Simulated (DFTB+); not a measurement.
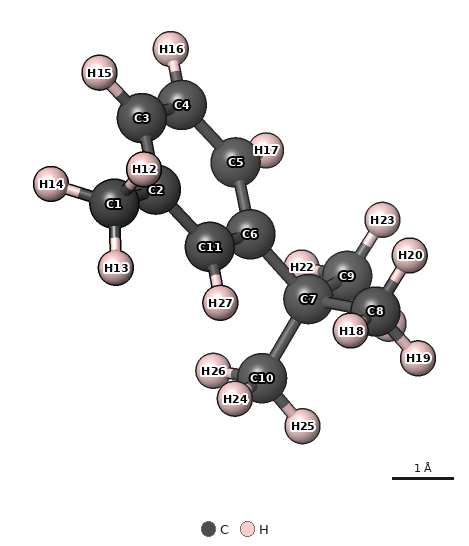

The structure as given in the input (ball-and-stick view, seen at a tilt; atoms are numbered from 1 in the order of the input). Bond lengths as drawn: C–C 1.39 to 1.53 Å and C–H 1.10 Å.

C$_{11}$H$_{16}$: excited-state calculation

The run: excited-state calculation of C$_{11}$H$_{16}$, SMILES Cc1cccc(C(C)(C)C)c1. Method and program: DFTB2, R-SCC, dispersion D4 (DFTB+ 25.1).

The geometry was optimised with DFTB2.

**Input (dftb_in.hsd)**
```
Geometry = GenFormat {
  <<< "start.gen"
}

Hamiltonian = DFTB {
  SCC = Yes
  SlaterKosterFiles = Type2FileNames {
    Prefix = "slakos/"
    Separator = ""
    Suffix = ".spl"
    LowerCaseTypeName = Yes
  }
  MaxAngularMomentum {
    C = "p"
    H = "s"
  }
  SCCTolerance = 1e-08
  Dispersion = DftD4 {
    s6 = 1.0
    s8 = 1.2916225
    s9 = 1.0
    a1 = 0.5965326
    a2 = 4.8778602
  }
}

ExcitedState {
  Casida {
    NrOfExcitations = 3
    Symmetry = Singlet
    Diagonaliser = Arpack {}
  }
}

Options {
  WriteResultsTag = Yes
}

ParserOptions {
  ParserVersion = 14
}
```

**File start.gen**
```
27 C
C H
   1  1      0.434628     -3.255337     -1.406953
   2  1     -0.298222     -2.009091     -1.034254
   3  1     -1.662034     -1.872220     -1.332459
   4  1     -2.340383     -0.712654     -0.963424
   5  1     -1.674565      0.318440     -0.297109
   6  1     -0.311922      0.202992      0.010102
   7  1      0.462024      1.300742      0.733693
   8  1      1.031436      0.734466      2.034945
   9  1     -0.416912      2.500168      1.069812
  10  1      1.609566      1.773118     -0.159710
  11  1      0.360941     -0.970067     -0.366717
  12  2      0.214181     -4.066567     -0.695304
  13  2      1.520616     -3.098180     -1.402583
  14  2      0.139386     -3.610668     -2.403536
  15  2     -2.191670     -2.678680     -1.859049
  16  2     -3.408842     -0.605821     -1.198761
  17  2     -2.236172      1.220478     -0.020549
  18  2      1.702945     -0.112204      1.842353
  19  2      1.603197      1.501770      2.574248
  20  2      0.226409      0.385950      2.694846
  21  2      0.173760      3.266596      1.589436
  22  2     -0.834118      2.959850      0.164290
  23  2     -1.248152      2.217923      1.729144
  24  2      2.294331      0.949495     -0.399720
  25  2      2.191110      2.559845      0.339658
  26  2      1.226952      2.182471     -1.103648
  27  2      1.431510     -1.082803     -0.138761
```

Launched with:
```bash
dftb+ > dftb.out
```

**The program's output**
```
|  DFTB+ development version (commit: a23bfb2)

Reading input file 'dftb_in.hsd'
Parser version: 14

--------------------------------------------------------------------------------
Reading SK-files:
./slakos/cc.spl
./slakos/ch.spl
./slakos/hh.spl
Done.

Processed input in HSD format written to 'dftb_pin.hsd'

Starting initialization...
--------------------------------------------------------------------------------
OpenMP threads:              1
Chosen random seed:          499647302
Current stacksize:           unlimited
Mode:                        Static calculation
Self consistent charges:     Yes
SCC-tolerance:                 0.100000E-07
Max. scc iterations:                    100
Shell resolved Hubbard:      No
Spin polarisation:           No
Nr. of up electrons:            30.000000
Nr. of down electrons:          30.000000
Periodic boundaries:         No
Electronic solver:           Relatively robust
Casida solver:               Arpack
Mixer:                       Broyden mixer
Mixing parameter:                  0.200000
Nr. of chrg. vec. in memory:            100
Max. SCC-cycles:                        100
Electronic temperature:              0.100000E-07 H      0.272114E-06 eV
Initial charges:             Set automatically (system chrg:   0.000E+00)
Included shells:             C:  s, p
                             H:  s
Using DFT-D4 dispersion corrections
Extra options:
                             Mulliken analysis

--------------------------------------------------------------------------------

***  Geometry step: 0

 iSCC Total electronic   Diff electronic      SCC error
    1   -0.25489079E+02    0.00000000E+00    0.26268273E+00
    2   -0.25492941E+02   -0.25489079E+02    0.19145684E+00
    3   -0.25495814E+02   -0.38621023E-02    0.29822229E-01
    4   -0.25495958E+02   -0.28723302E-02    0.67816982E-02
    5   -0.25495963E+02   -0.14462113E-03    0.34151566E-02
    6   -0.25495963E+02   -0.47438109E-05    0.69974269E-03
    7   -0.25495963E+02   -0.44524704E-06    0.63080161E-04
    8   -0.25495963E+02   -0.55933064E-07    0.23723148E-04
    9   -0.25495963E+02   -0.64628836E-09    0.10401356E-04
   10   -0.25495963E+02   -0.26641800E-10    0.28144635E-05
   11   -0.25495963E+02   -0.17145396E-10    0.67771393E-06
   12   -0.25495963E+02   -0.13393731E-11    0.11737992E-06
   13   -0.25495963E+02   -0.35527137E-13    0.89488577E-08

Total Energy:                      -24.9793323211 H         -679.7222 eV
Extrapolated to 0K:                -24.9793323211 H         -679.7222 eV
Total Mermin free energy:          -24.9793323211 H         -679.7222 eV
Force related energy:              -24.9793323211 H         -679.7222 eV

--------------------------------------------------------------------------------
--------------------------------------------------------------------------------
SCC                                    +       0.01 ( 13.9%)       0.01 ( 18.5%)
Post-SCC processing                    +       0.06 ( 83.8%)       0.06 ( 79.0%)
--------------------------------------------------------------------------------
Missing                                +       0.00 (  2.2%)       0.00 (  2.5%)
Total                                  =       0.08 (100.0%)       0.08 (100.0%)
--------------------------------------------------------------------------------
```

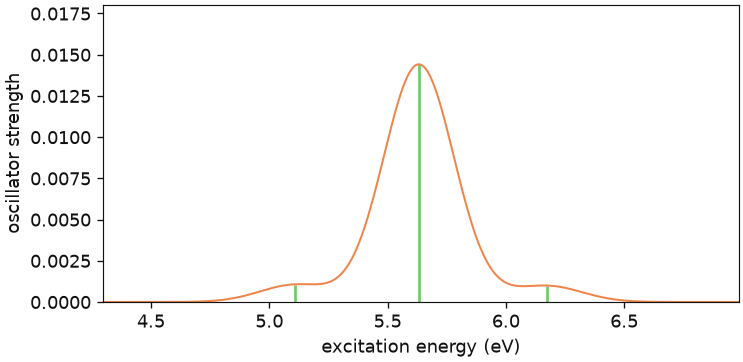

Computed excitations as sticks (degenerate states added up, dark ones marked on the axis), with a Gaussian envelope of 0.35 eV full width at half maximum, scaled to the tallest. Of the 3 states the lowest lies at 5.11 eV (f = 0.001); the strongest line is at 5.63 eV, or 220 nm (f = 0.014).

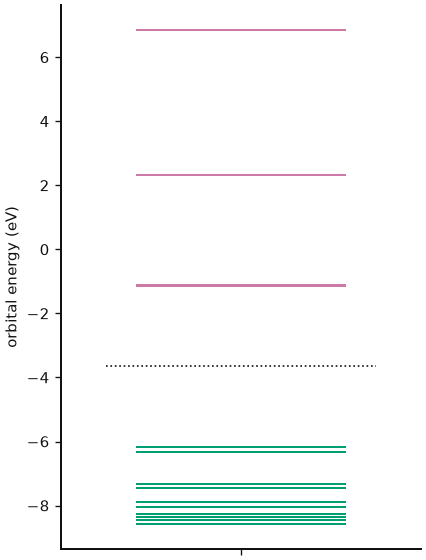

Orbital energies near the frontier; the dotted line parts filled from empty levels, and levels within 0.02 eV of each other stand side by side. Highest filled −6.16 eV, lowest empty −1.15 eV, 5.01 eV apart.

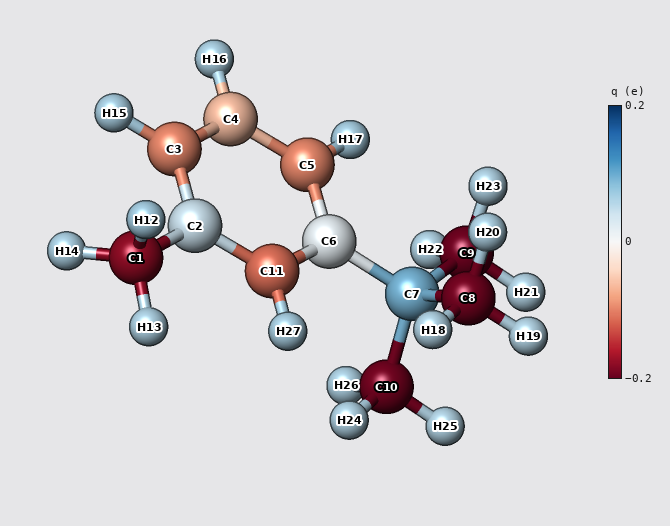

Mulliken charges, as the colour of each atom (ball-and-stick view, seen at a tilt; atoms are numbered from 1 in the order of the input). By element: C −0.19 to +0.09 and H +0.06 to +0.07 e.

**Key numbers**

| quantity | value |
| --- | --- |
| outcome | converged |
| total energy | −24.979332 hartree |
| dispersion energy | −0.014225 hartree |
| basis functions | 60 |
| HOMO | −6.16 eV |
| LUMO | −1.15 eV |
| dipole moment | 0.39 D |
| lowest excitation | 5.11 eV |
| hardware | 1 thread of Intel Xeon (Granite Rapids), 192 GiB of memory available, shared host |
| peak memory | 0.069 GiB |

The DFTB+ run behind this (27 atoms in its input) took 0.12 s (wall time) on one thread of Intel Xeon 6975P-C (Granite Rapids). The machine was shared with other jobs, which can slow a run.
